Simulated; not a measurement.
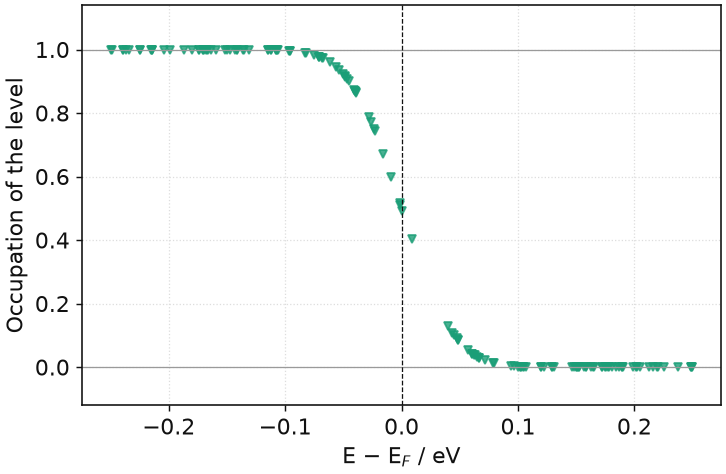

Occupations of the one-electron levels of the k mesh against their energy, from a run on Cm, space group P6_3/mmc, 4 atoms in the cell, with the program.

### Which smearing scheme was used (Fermi-Dirac, Gaussian, Methfessel-Paxton or cold), and about what width?

Gaussian smearing with a width of 0.05 eV. The occupations stay between 0 and 1 and die off fast, as an error function; the slope at the Fermi level is 1/(√π × width).

The run behind this (4 atoms in its input) needed 46 s (wall time) on 2 threads (processor not recorded). The program was a development build.
